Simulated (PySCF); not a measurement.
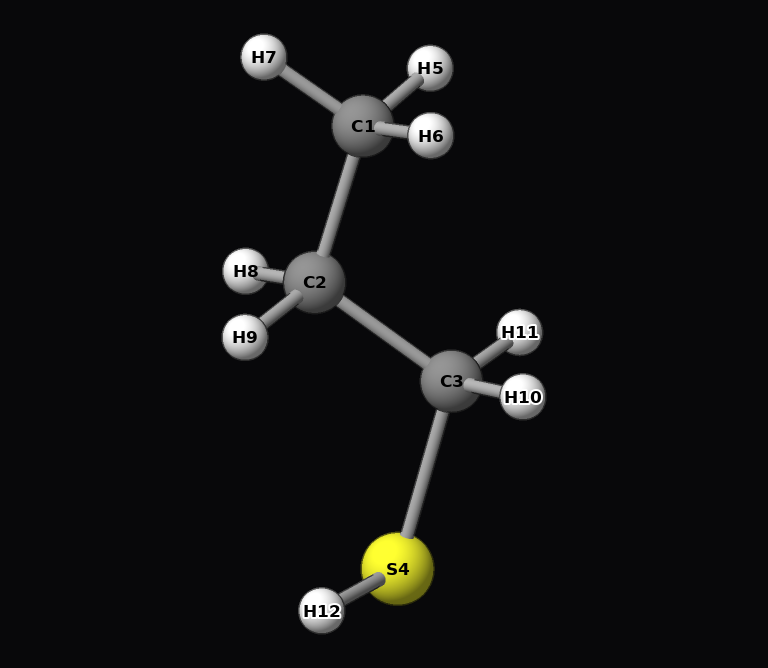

The questions are on isotropic NMR shieldings of the H atoms. The geometry was computed by an optimisation with GFN2-xTB. No frequency run is at hand to confirm it as a minimum. Method: GIAO PBE0/pcSseg-1 NMR shielding, non-relativistic, gas phase (PySCF 2.14.0).

Which H atom is the most shielded (lowest chemical shift)?

H5, H6 (30.82 ppm).

Which H atom is the least shielded (highest chemical shift)?

H10 (29.05 ppm).

How wide is the range of H shifts?

1.77 ppm.

Give the isotropic NMR shieldings of the H atoms atom by atom.

| atom | σ (ppm) |
| --- | --- |
| H5 | 30.82 |
| H6 | 30.82 |
| H7 | 30.46 |
| H8 | 29.89 |
| H9 | 30.45 |
| H10 | 29.05 |
| H11 | 29.79 |
| H12 | 30.32 |

Time and hardware: the PBE0/pcSseg-1 NMR shielding run behind this (12 atoms in its input) took 8.1 s of wall time on one thread (processor not recorded).
